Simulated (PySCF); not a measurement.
# N2 (nitrogen) at MP2/STO-6G

Aim: the vertical singlet–triplet gap of N2 (nitrogen) at MP2/STO-6G, from 2 runs. 

The calculation is run with PySCF 2.14.0.

### Step 1. Starting point

N2: 2 atoms, total charge 0, spin state singlet. SMILES: `N#N`. Geometry: relaxed at PBE0-D4/def2-TZVP.

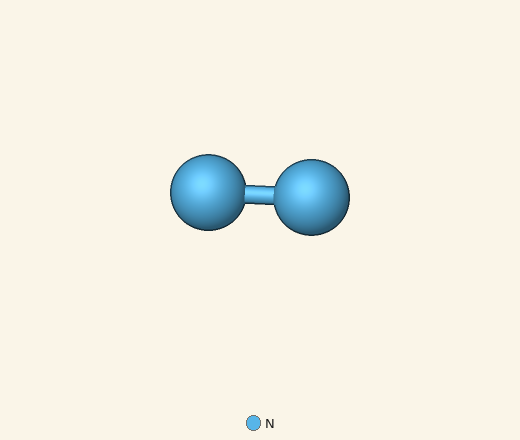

Viewed from a chosen angle; nitrogen blue.

### Step 2. The energy at MP2/STO-6G

input.py

```python
# N#N
from pyscf import gto, scf, mp

mol = gto.M(
    atom='''
N      0.465500    -0.150300     0.239800
N     -0.465500     0.150300    -0.239800
''',
    max_memory=1860,
    basis='sto-6g',
    verbose=3,
)

mf = scf.RHF(mol)
mf.conv_tol = 1e-10
mf.kernel()
if not mf.converged:
    mf = mf.newton().run(mf.mo_coeff, mf.mo_occ)

pt = mp.MP2(mf, frozen=2).run()
etot = pt.e_tot
print('E(%s) = %.9f' % ('MP2', etot))
```

Command:

```bash
$ OMP_NUM_THREADS=1 python input.py
```

The program printed:

```text
converged SCF energy = -108.539195560113
E(RMP2) = -108.691698344153  E_corr = -0.152502784040325
E(SCS-RMP2) = -108.687767628749  E_corr = -0.148572068635749
E(MP2) = -108.691698344
```

Wall time 0.77 s (1 thread of Intel Xeon 6975P-C (Granite Rapids), shared host); peak memory 0.11 GiB.

### Step 3. The triplet, same level

run.py

```python
from pyscf import gto, mp

molecule = gto.M(
    atom=[
    ('N', (0.465500, -0.150300, 0.239800)),
    ('N', (-0.465500, 0.150300, -0.239800)),
],
    charge=0,
    basis='sto-6g',
    spin=2,
    max_memory=1860,
    verbose=3,
)

calc0 = molecule.UHF()
calc0.conv_tol = 1e-10
calc0.kernel()
if not calc0.converged:
    calc0 = calc0.newton().run(calc0.mo_coeff, calc0.mo_occ)

pt = mp.MP2(calc0, frozen=2).run()
energy = pt.e_tot
print('E(%s) = %.9f' % ('MP2', energy))
```

Command:

```bash
$ OMP_NUM_THREADS=1 python run.py
```

The program printed:

```text
WARN: HOMO 0.160455852000898 >= LUMO -0.327374586004001

converged SCF energy = -108.265132611183  <S^2> = 2.0054467  2S+1 = 3.0036289
E(UMP2) = -108.385442624639  E_corr = -0.120310013455861
E(SCS-UMP2) = -108.377028591382  E_corr = -0.111895980199152
E(MP2) = -108.385442625
```

Run time: 0.77 s. Hardware: 1 thread of Intel Xeon 6975P-C (Granite Rapids), shared host; peak memory 0.11 GiB.

### Step 4. Results

Level: MP2/STO-6G, 2 core orbitals frozen.

| quantity | value |
| --- | --- |
| singlet: total energy | -108.69170 Eh |
| singlet: dipole moment (Hartree–Fock density) | 0.00 D |
| singlet: HOMO energy (Hartree–Fock orbitals) | -14.86 eV |
| singlet: LUMO energy (Hartree–Fock orbitals) | 7.47 eV |
| singlet: HOMO–LUMO gap (Hartree–Fock orbitals) | 22.33 eV |
| singlet: correlation energy (2 core orbitals frozen) | -152.5 mEh |
| triplet: total energy | -108.38544 Eh |
| triplet: dipole moment (Hartree–Fock density) | 0.00 D |
| triplet: HOMO energy (Hartree–Fock orbitals) (highest over α and β) | -7.22 eV |
| triplet: LUMO energy (Hartree–Fock orbitals) (lowest over α and β) | 0.24 eV |
| triplet: correlation energy (2 core orbitals frozen) | -120.3 mEh |
| triplet: ⟨S²⟩ of the reference determinant | 2.005 |
| vertical energy of the triplet above the singlet | 8.334 eV |

**Reading.** At this shape the triplet lies 8.33 eV (192 kcal/mol) above the singlet. In a minimal basis such a difference can be off by several eV, whatever the method.
